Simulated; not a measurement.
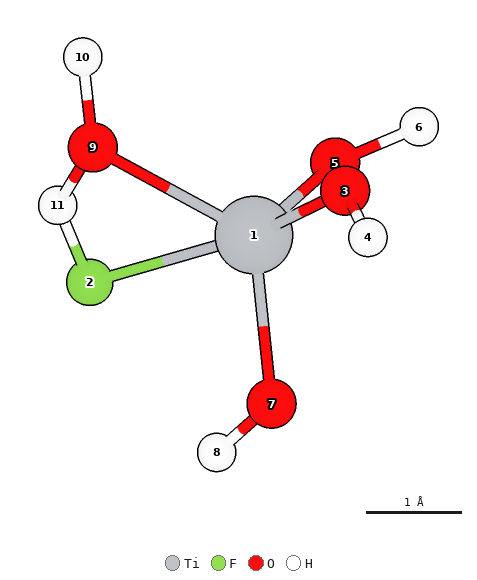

**Figure 1.** The starting structure (ball-and-stick view, seen at a tilt; atoms are numbered from 1 in the order of the input). Sticks mark near contacts.

**TiH5O4F: molecular dynamics (part 1 of 3)**

- system: TiH5O4F
- method: RKS PBE0-D4/def2-SVP

It belongs to a series of runs on one base structure; here: dynamics from the highest image of the converged band. Figures and captions count atoms from 1; the log counts them from 0 in places.

## The input
```yaml
crystal:
  periodic: [false, false, false]
  atoms:
    - { symbol: Ti, position_ang: [0.172308, 0.129738, 0.006763] }
    - { symbol: F, position_ang: [-0.659038, 0.282533, 2.006806] }
    - { symbol: O, position_ang: [1.365241, -0.0465, -1.289115] }
    - { symbol: H, position_ang: [1.860309, -0.813845, -1.59162] }
    - { symbol: O, position_ang: [-1.025483, 1.247236, -0.678838] }
    - { symbol: H, position_ang: [-1.107256, 1.501841, -1.603444] }
    - { symbol: O, position_ang: [-0.40116, -1.556386, 0.137674] }
    - { symbol: H, position_ang: [-0.951129, -1.763595, 0.904631] }
    - { symbol: O, position_ang: [1.339037, 0.978195, 1.374077] }
    - { symbol: H, position_ang: [1.766819, 1.83454, 1.282774] }
    - { symbol: H, position_ang: [0.348654, 0.803746, 2.037791] }
basis:
  gaussian: { orbitals: def2-SVP }
hamiltonian:
  xc: pbe0
  dispersion: d4
md:
  timestep: 0.5
  n_steps: 200
  ensemble: nve
  temperature: 300.0
  initial_velocities: maxwell_boltzmann
  seed: 7161
```

Machine: 4 threads of Arm Neoverse V1, 24 GiB of memory available, shared host.

Command:
```bash
dft run input.yaml --threads 4 --pin off --max-ram 5120MiB --backend cpu --events-out ev --progress --plain --runs-dir out
```

## The program's output
```
Engine: dft, aarch64-unknown-linux-gnu
Functional definition: PBE0
  parameter a = 0.25
  parameter kappa = 0.804
  parameter beta = 0.06672455060314922
  exchange = (1 - a)*pbe_x(kappa = kappa, mu = beta*pi^2/3) + a*exact_x
  correlation = pbe_c(beta = beta)
1380 factors; integrals over basis functions are off by at most 3.6e-4 eV
mean field evaluation 1: about -34060.6072 eV, gradient 1.0e2 eV
mean field evaluation 2: about -33709.3836 eV, gradient 4.4e2 eV
mean field evaluation 4: about -34077.6680 eV, gradient 2.9e1 eV
mean field evaluation 8: about -34079.3412 eV, gradient 1.7e-1 eV
mean field evaluation 16: about -34079.3873 eV, gradient 1.9e-4 eV
mean field -34079.38734638 eV, -1252.3943851412 hartree, gradient 5.1e-5 eV, S^2 0.000000; 0 other end points of the search recorded, 0 dependent functions left out
the calculation of the forces begins
reference -34079.38742880 eV, -1252.3943881701 hartree; 34, 34 occupied and 92, 92 virtual orbitals, 1380 factors
md step     0: t =     0.00 fs  T =   300.0 K  F+E_penalty+E_count = -34079.57451047 eV  E_kin = 0.349002 eV  conserved = -34079.22550848 eV  (31 SCF iters)
these checks for a lower state are left out or cut short: starts, cluster_reference, orbital_swaps, neighbouring_geometries, increment
1380 factors; integrals over basis functions are off by at most 3.6e-4 eV
mean field -34079.37044231 eV, -1252.3937639278 hartree, gradient 2.3e-5 eV, S^2 0.000000; 0 other end points of the search recorded, 0 dependent functions left out
the calculation of the forces begins
reference -34079.37052475 eV, -1252.3937669574 hartree; 34, 34 occupied and 92, 92 virtual orbitals, 1380 factors
md step     1: t =     0.50 fs  T =   285.6 K  F+E_penalty+E_count = -34079.55736175 eV  E_kin = 0.332290 eV  conserved = -34079.22507194 eV  (36 SCF iters)
[... from here on the SCF iterations and repeated set-up lines of each step are left out, up to the last step ...]
md step     2: t =     1.00 fs  T =   249.4 K  F+E_penalty+E_count = -34079.51384621 eV  E_kin = 0.290176 eV  conserved = -34079.22367013 eV  (36 SCF iters)
md step     3: t =     1.50 fs  T =   209.7 K  F+E_penalty+E_count = -34079.46602639 eV  E_kin = 0.243973 eV  conserved = -34079.22205357 eV  (36 SCF iters)
md step     4: t =     2.00 fs  T =   186.9 K  F+E_penalty+E_count = -34079.43876143 eV  E_kin = 0.217473 eV  conserved = -34079.22128799 eV  (37 SCF iters)
md step     5: t =     2.50 fs  T =   190.8 K  F+E_penalty+E_count = -34079.44378911 eV  E_kin = 0.221918 eV  conserved = -34079.22187143 eV  (37 SCF iters)
md step     6: t =     3.00 fs  T =   214.1 K  F+E_penalty+E_count = -34079.47237623 eV  E_kin = 0.249104 eV  conserved = -34079.22327210 eV  (37 SCF iters)
md step     7: t =     3.50 fs  T =   239.3 K  F+E_penalty+E_count = -34079.50292782 eV  E_kin = 0.278392 eV  conserved = -34079.22453534 eV  (37 SCF iters)
md step     8: t =     4.00 fs  T =   249.4 K  F+E_penalty+E_count = -34079.51524820 eV  E_kin = 0.290166 eV  conserved = -34079.22508208 eV  (37 SCF iters)
md step     9: t =     4.50 fs  T =   236.5 K  F+E_penalty+E_count = -34079.49999538 eV  E_kin = 0.275171 eV  conserved = -34079.22482448 eV  (37 SCF iters)
md step    10: t =     5.00 fs  T =   203.6 K  F+E_penalty+E_count = -34079.46072817 eV  E_kin = 0.236808 eV  conserved = -34079.22391992 eV  (37 SCF iters)
md step    11: t =     5.50 fs  T =   162.3 K  F+E_penalty+E_count = -34079.41153495 eV  E_kin = 0.188852 eV  conserved = -34079.22268299 eV  (37 SCF iters)
md step    12: t =     6.00 fs  T =   129.0 K  F+E_penalty+E_count = -34079.37171623 eV  E_kin = 0.150080 eV  conserved = -34079.22163615 eV  (37 SCF iters)
md step    13: t =     6.50 fs  T =   116.9 K  F+E_penalty+E_count = -34079.35740327 eV  E_kin = 0.136045 eV  conserved = -34079.22135857 eV  (36 SCF iters)
md step    14: t =     7.00 fs  T =   129.5 K  F+E_penalty+E_count = -34079.37275503 eV  E_kin = 0.150672 eV  conserved = -34079.22208275 eV  (37 SCF iters)
md step    15: t =     7.50 fs  T =   157.4 K  F+E_penalty+E_count = -34079.40659905 eV  E_kin = 0.183145 eV  conserved = -34079.22345423 eV  (37 SCF iters)
md step    16: t =     8.00 fs  T =   183.2 K  F+E_penalty+E_count = -34079.43787334 eV  E_kin = 0.213117 eV  conserved = -34079.22475649 eV  (37 SCF iters)
md step    17: t =     8.50 fs  T =   190.3 K  F+E_penalty+E_count = -34079.44666325 eV  E_kin = 0.221338 eV  conserved = -34079.22532503 eV  (32 SCF iters)
md step    18: t =     9.00 fs  T =   171.7 K  F+E_penalty+E_count = -34079.42461669 eV  E_kin = 0.199800 eV  conserved = -34079.22481646 eV  (37 SCF iters)
md step    19: t =     9.50 fs  T =   134.8 K  F+E_penalty+E_count = -34079.38020490 eV  E_kin = 0.156819 eV  conserved = -34079.22338597 eV  (37 SCF iters)
md step    20: t =    10.00 fs  T =    98.0 K  F+E_penalty+E_count = -34079.33585585 eV  E_kin = 0.114051 eV  conserved = -34079.22180509 eV  (37 SCF iters)
md step    21: t =    10.50 fs  T =    81.4 K  F+E_penalty+E_count = -34079.31582973 eV  E_kin = 0.094715 eV  conserved = -34079.22111516 eV  (37 SCF iters)
md step    22: t =    11.00 fs  T =    93.6 K  F+E_penalty+E_count = -34079.33067273 eV  E_kin = 0.108910 eV  conserved = -34079.22176252 eV  (37 SCF iters)
md step    23: t =    11.50 fs  T =   126.7 K  F+E_penalty+E_count = -34079.37062494 eV  E_kin = 0.147433 eV  conserved = -34079.22319231 eV  (37 SCF iters)
md step    24: t =    12.00 fs  T =   162.6 K  F+E_penalty+E_count = -34079.41359220 eV  E_kin = 0.189123 eV  conserved = -34079.22446958 eV  (36 SCF iters)
md step    25: t =    12.50 fs  T =   184.1 K  F+E_penalty+E_count = -34079.43917245 eV  E_kin = 0.214137 eV  conserved = -34079.22503498 eV  (36 SCF iters)
md step    26: t =    13.00 fs  T =   183.1 K  F+E_penalty+E_count = -34079.43782025 eV  E_kin = 0.213019 eV  conserved = -34079.22480086 eV  (36 SCF iters)
md step    27: t =    13.50 fs  T =   162.4 K  F+E_penalty+E_count = -34079.41285816 eV  E_kin = 0.188937 eV  conserved = -34079.22392108 eV  (36 SCF iters)
md step    28: t =    14.00 fs  T =   133.6 K  F+E_penalty+E_count = -34079.37811178 eV  E_kin = 0.155387 eV  conserved = -34079.22272430 eV  (37 SCF iters)
md step    29: t =    14.50 fs  T =   112.3 K  F+E_penalty+E_count = -34079.35237497 eV  E_kin = 0.130622 eV  conserved = -34079.22175267 eV  (37 SCF iters)
md step    30: t =    15.00 fs  T =   111.0 K  F+E_penalty+E_count = -34079.35075629 eV  E_kin = 0.129179 eV  conserved = -34079.22157696 eV  (37 SCF iters)
md step    31: t =    15.50 fs  T =   132.1 K  F+E_penalty+E_count = -34079.37603008 eV  E_kin = 0.153652 eV  conserved = -34079.22237800 eV  (37 SCF iters)
md step    32: t =    16.00 fs  T =   165.3 K  F+E_penalty+E_count = -34079.41602885 eV  E_kin = 0.192282 eV  conserved = -34079.22374672 eV  (37 SCF iters)
md step    33: t =    16.50 fs  T =   193.3 K  F+E_penalty+E_count = -34079.44988424 eV  E_kin = 0.224930 eV  conserved = -34079.22495411 eV  (37 SCF iters)
md step    34: t =    17.00 fs  T =   201.0 K  F+E_penalty+E_count = -34079.45925187 eV  E_kin = 0.233881 eV  conserved = -34079.22537089 eV  (37 SCF iters)
md step    35: t =    17.50 fs  T =   183.5 K  F+E_penalty+E_count = -34079.43820844 eV  E_kin = 0.213499 eV  conserved = -34079.22470943 eV  (32 SCF iters)
md step    36: t =    18.00 fs  T =   150.0 K  F+E_penalty+E_count = -34079.39763833 eV  E_kin = 0.174454 eV  conserved = -34079.22318471 eV  (37 SCF iters)
md step    37: t =    18.50 fs  T =   120.2 K  F+E_penalty+E_count = -34079.36142126 eV  E_kin = 0.139802 eV  conserved = -34079.22161955 eV  (37 SCF iters)
md step    38: t =    19.00 fs  T =   113.9 K  F+E_penalty+E_count = -34079.35353993 eV  E_kin = 0.132473 eV  conserved = -34079.22106689 eV  (37 SCF iters)
md step    39: t =    19.50 fs  T =   137.9 K  F+E_penalty+E_count = -34079.38240098 eV  E_kin = 0.160481 eV  conserved = -34079.22191997 eV  (37 SCF iters)
md step    40: t =    20.00 fs  T =   181.8 K  F+E_penalty+E_count = -34079.43506192 eV  E_kin = 0.211528 eV  conserved = -34079.22353350 eV  (37 SCF iters)
md step    41: t =    20.50 fs  T =   224.9 K  F+E_penalty+E_count = -34079.48654709 eV  E_kin = 0.261641 eV  conserved = -34079.22490654 eV  (37 SCF iters)
md step    42: t =    21.00 fs  T =   248.8 K  F+E_penalty+E_count = -34079.51490049 eV  E_kin = 0.289442 eV  conserved = -34079.22545879 eV  (37 SCF iters)
md step    43: t =    21.50 fs  T =   245.5 K  F+E_penalty+E_count = -34079.51070540 eV  E_kin = 0.285590 eV  conserved = -34079.22511491 eV  (37 SCF iters)
md step    44: t =    22.00 fs  T =   219.0 K  F+E_penalty+E_count = -34079.47889263 eV  E_kin = 0.254821 eV  conserved = -34079.22407142 eV  (36 SCF iters)
md step    45: t =    22.50 fs  T =   183.1 K  F+E_penalty+E_count = -34079.43569520 eV  E_kin = 0.212971 eV  conserved = -34079.22272454 eV  (37 SCF iters)
md step    46: t =    23.00 fs  T =   155.1 K  F+E_penalty+E_count = -34079.40206486 eV  E_kin = 0.180386 eV  conserved = -34079.22167878 eV  (37 SCF iters)
md step    47: t =    23.50 fs  T =   148.4 K  F+E_penalty+E_count = -34079.39409675 eV  E_kin = 0.172588 eV  conserved = -34079.22150904 eV  (36 SCF iters)
md step    48: t =    24.00 fs  T =   165.0 K  F+E_penalty+E_count = -34079.41432403 eV  E_kin = 0.191986 eV  conserved = -34079.22233824 eV  (36 SCF iters)
md step    49: t =    24.50 fs  T =   194.5 K  F+E_penalty+E_count = -34079.44995660 eV  E_kin = 0.226254 eV  conserved = -34079.22370273 eV  (35 SCF iters)
md step    50: t =    25.00 fs  T =   219.2 K  F+E_penalty+E_count = -34079.47992650 eV  E_kin = 0.255045 eV  conserved = -34079.22488172 eV  (36 SCF iters)
md step    51: t =    25.50 fs  T =   224.2 K  F+E_penalty+E_count = -34079.48605625 eV  E_kin = 0.260764 eV  conserved = -34079.22529196 eV  (36 SCF iters)
md step    52: t =    26.00 fs  T =   204.3 K  F+E_penalty+E_count = -34079.46232179 eV  E_kin = 0.237648 eV  conserved = -34079.22467350 eV  (36 SCF iters)
md step    53: t =    26.50 fs  T =   168.1 K  F+E_penalty+E_count = -34079.41882435 eV  E_kin = 0.195599 eV  conserved = -34079.22322566 eV  (32 SCF iters)
md step    54: t =    27.00 fs  T =   134.5 K  F+E_penalty+E_count = -34079.37820071 eV  E_kin = 0.156477 eV  conserved = -34079.22172392 eV  (36 SCF iters)
md step    55: t =    27.50 fs  T =   122.3 K  F+E_penalty+E_count = -34079.36343324 eV  E_kin = 0.142255 eV  conserved = -34079.22117776 eV  (35 SCF iters)
md step    56: t =    28.00 fs  T =   138.3 K  F+E_penalty+E_count = -34079.38281273 eV  E_kin = 0.160833 eV  conserved = -34079.22198020 eV  (35 SCF iters)
md step    57: t =    28.50 fs  T =   172.5 K  F+E_penalty+E_count = -34079.42419840 eV  E_kin = 0.200675 eV  conserved = -34079.22352376 eV  (35 SCF iters)
md step    58: t =    29.00 fs  T =   205.4 K  F+E_penalty+E_count = -34079.46380660 eV  E_kin = 0.238965 eV  conserved = -34079.22484113 eV  (36 SCF iters)
md step    59: t =    29.50 fs  T =   219.6 K  F+E_penalty+E_count = -34079.48078030 eV  E_kin = 0.255430 eV  conserved = -34079.22535079 eV  (35 SCF iters)
md step    60: t =    30.00 fs  T =   207.8 K  F+E_penalty+E_count = -34079.46667696 eV  E_kin = 0.241715 eV  conserved = -34079.22496199 eV  (35 SCF iters)
md step    61: t =    30.50 fs  T =   175.0 K  F+E_penalty+E_count = -34079.42743621 eV  E_kin = 0.203560 eV  conserved = -34079.22387665 eV  (36 SCF iters)
md step    62: t =    31.00 fs  T =   135.5 K  F+E_penalty+E_count = -34079.38017802 eV  E_kin = 0.157647 eV  conserved = -34079.22253122 eV  (35 SCF iters)
md step    63: t =    31.50 fs  T =   107.0 K  F+E_penalty+E_count = -34079.34602251 eV  E_kin = 0.124464 eV  conserved = -34079.22155865 eV  (35 SCF iters)
md step    64: t =    32.00 fs  T =   102.0 K  F+E_penalty+E_count = -34079.34013212 eV  E_kin = 0.118639 eV  conserved = -34079.22149334 eV  (35 SCF iters)
md step    65: t =    32.50 fs  T =   121.4 K  F+E_penalty+E_count = -34079.36362496 eV  E_kin = 0.141258 eV  conserved = -34079.22236733 eV  (36 SCF iters)
md step    66: t =    33.00 fs  T =   154.3 K  F+E_penalty+E_count = -34079.40312268 eV  E_kin = 0.179447 eV  conserved = -34079.22367548 eV  (35 SCF iters)
md step    67: t =    33.50 fs  T =   183.7 K  F+E_penalty+E_count = -34079.43841585 eV  E_kin = 0.213666 eV  conserved = -34079.22475007 eV  (36 SCF iters)
md step    68: t =    34.00 fs  T =   195.8 K  F+E_penalty+E_count = -34079.45290193 eV  E_kin = 0.227807 eV  conserved = -34079.22509454 eV  (36 SCF iters)
md step    69: t =    34.50 fs  T =   186.6 K  F+E_penalty+E_count = -34079.44159087 eV  E_kin = 0.217096 eV  conserved = -34079.22449503 eV  (34 SCF iters)
md step    70: t =    35.00 fs  T =   164.3 K  F+E_penalty+E_count = -34079.41432818 eV  E_kin = 0.191174 eV  conserved = -34079.22315456 eV  (35 SCF iters)
md step    71: t =    35.50 fs  T =   146.3 K  F+E_penalty+E_count = -34079.39207870 eV  E_kin = 0.170245 eV  conserved = -34079.22183346 eV  (36 SCF iters)
md step    72: t =    36.00 fs  T =   149.1 K  F+E_penalty+E_count = -34079.39498142 eV  E_kin = 0.173490 eV  conserved = -34079.22149118 eV  (31 SCF iters)
md step    73: t =    36.50 fs  T =   176.8 K  F+E_penalty+E_count = -34079.42813362 eV  E_kin = 0.205708 eV  conserved = -34079.22242521 eV  (36 SCF iters)
md step    74: t =    37.00 fs  T =   217.8 K  F+E_penalty+E_count = -34079.47728910 eV  E_kin = 0.253335 eV  conserved = -34079.22395395 eV  (36 SCF iters)
md step    75: t =    37.50 fs  T =   252.4 K  F+E_penalty+E_count = -34079.51876750 eV  E_kin = 0.293653 eV  conserved = -34079.22511472 eV  (36 SCF iters)
md step    76: t =    38.00 fs  T =   265.3 K  F+E_penalty+E_count = -34079.53402017 eV  E_kin = 0.308639 eV  conserved = -34079.22538067 eV  (36 SCF iters)
md step    77: t =    38.50 fs  T =   252.4 K  F+E_penalty+E_count = -34079.51830428 eV  E_kin = 0.293578 eV  conserved = -34079.22472628 eV  (36 SCF iters)
md step    78: t =    39.00 fs  T =   221.9 K  F+E_penalty+E_count = -34079.48156890 eV  E_kin = 0.258134 eV  conserved = -34079.22343533 eV  (34 SCF iters)
md step    79: t =    39.50 fs  T =   190.7 K  F+E_penalty+E_count = -34079.44391916 eV  E_kin = 0.221878 eV  conserved = -34079.22204080 eV  (35 SCF iters)
md step    80: t =    40.00 fs  T =   176.9 K  F+E_penalty+E_count = -34079.42698223 eV  E_kin = 0.205756 eV  conserved = -34079.22122668 eV  (35 SCF iters)
md step    81: t =    40.50 fs  T =   190.7 K  F+E_penalty+E_count = -34079.44327120 eV  E_kin = 0.221803 eV  conserved = -34079.22146794 eV  (34 SCF iters)
md step    82: t =    41.00 fs  T =   229.0 K  F+E_penalty+E_count = -34079.48904616 eV  E_kin = 0.266380 eV  conserved = -34079.22266597 eV  (35 SCF iters)
md step    83: t =    41.50 fs  T =   276.4 K  F+E_penalty+E_count = -34079.54583111 eV  E_kin = 0.321604 eV  conserved = -34079.22422667 eV  (35 SCF iters)
md step    84: t =    42.00 fs  T =   312.9 K  F+E_penalty+E_count = -34079.58950673 eV  E_kin = 0.364041 eV  conserved = -34079.22546598 eV  (35 SCF iters)
md step    85: t =    42.50 fs  T =   322.6 K  F+E_penalty+E_count = -34079.60112994 eV  E_kin = 0.375250 eV  conserved = -34079.22587959 eV  (34 SCF iters)
md step    86: t =    43.00 fs  T =   300.8 K  F+E_penalty+E_count = -34079.57512550 eV  E_kin = 0.349924 eV  conserved = -34079.22520193 eV  (35 SCF iters)
md step    87: t =    43.50 fs  T =   257.6 K  F+E_penalty+E_count = -34079.52321964 eV  E_kin = 0.299648 eV  conserved = -34079.22357169 eV  (34 SCF iters)
md step    88: t =    44.00 fs  T =   214.7 K  F+E_penalty+E_count = -34079.47149710 eV  E_kin = 0.249725 eV  conserved = -34079.22177184 eV  (35 SCF iters)
md step    89: t =    44.50 fs  T =   195.1 K  F+E_penalty+E_count = -34079.44787276 eV  E_kin = 0.226920 eV  conserved = -34079.22095238 eV  (34 SCF iters)
md step    90: t =    45.00 fs  T =   209.0 K  F+E_penalty+E_count = -34079.46489015 eV  E_kin = 0.243192 eV  conserved = -34079.22169849 eV  (33 SCF iters)
md step    91: t =    45.50 fs  T =   247.3 K  F+E_penalty+E_count = -34079.51120493 eV  E_kin = 0.287730 eV  conserved = -34079.22347513 eV  (35 SCF iters)
md step    92: t =    46.00 fs  T =   287.3 K  F+E_penalty+E_count = -34079.55942212 eV  E_kin = 0.334256 eV  conserved = -34079.22516596 eV  (35 SCF iters)
md step    93: t =    46.50 fs  T =   306.9 K  F+E_penalty+E_count = -34079.58292649 eV  E_kin = 0.357011 eV  conserved = -34079.22591551 eV  (34 SCF iters)
md step    94: t =    47.00 fs  T =   295.6 K  F+E_penalty+E_count = -34079.56939819 eV  E_kin = 0.343933 eV  conserved = -34079.22546511 eV  (36 SCF iters)
md step    95: t =    47.50 fs  T =   258.9 K  F+E_penalty+E_count = -34079.52525171 eV  E_kin = 0.301152 eV  conserved = -34079.22409933 eV  (35 SCF iters)
md step    96: t =    48.00 fs  T =   213.8 K  F+E_penalty+E_count = -34079.47128188 eV  E_kin = 0.248776 eV  conserved = -34079.22250590 eV  (35 SCF iters)
md step    97: t =    48.50 fs  T =   180.9 K  F+E_penalty+E_count = -34079.43189449 eV  E_kin = 0.210396 eV  conserved = -34079.22149819 eV  (36 SCF iters)
md step    98: t =    49.00 fs  T =   172.8 K  F+E_penalty+E_count = -34079.42258258 eV  E_kin = 0.201031 eV  conserved = -34079.22155163 eV  (35 SCF iters)
md step    99: t =    49.50 fs  T =   189.2 K  F+E_penalty+E_count = -34079.44263977 eV  E_kin = 0.220134 eV  conserved = -34079.22250622 eV  (36 SCF iters)
md step   100: t =    50.00 fs  T =   218.0 K  F+E_penalty+E_count = -34079.47738880 eV  E_kin = 0.253615 eV  conserved = -34079.22377348 eV  (37 SCF iters)
md step   101: t =    50.50 fs  T =   242.7 K  F+E_penalty+E_count = -34079.50707802 eV  E_kin = 0.282307 eV  conserved = -34079.22477138 eV  (37 SCF iters)
md step   102: t =    51.00 fs  T =   250.2 K  F+E_penalty+E_count = -34079.51614649 eV  E_kin = 0.291018 eV  conserved = -34079.22512852 eV  (36 SCF iters)
md step   103: t =    51.50 fs  T =   236.1 K  F+E_penalty+E_count = -34079.49939890 eV  E_kin = 0.274721 eV  conserved = -34079.22467827 eV  (36 SCF iters)
md step   104: t =    52.00 fs  T =   207.1 K  F+E_penalty+E_count = -34079.46452790 eV  E_kin = 0.240969 eV  conserved = -34079.22355898 eV  (37 SCF iters)
md step   105: t =    52.50 fs  T =   178.0 K  F+E_penalty+E_count = -34079.42942679 eV  E_kin = 0.207053 eV  conserved = -34079.22237333 eV  (36 SCF iters)
```

The PBE0-D4/def2-SVP dynamics run behind this (11 atoms in its input) took 9.4 min on 4 threads of Arm Neoverse V1. The machine was shared with other jobs. The program was a development build.
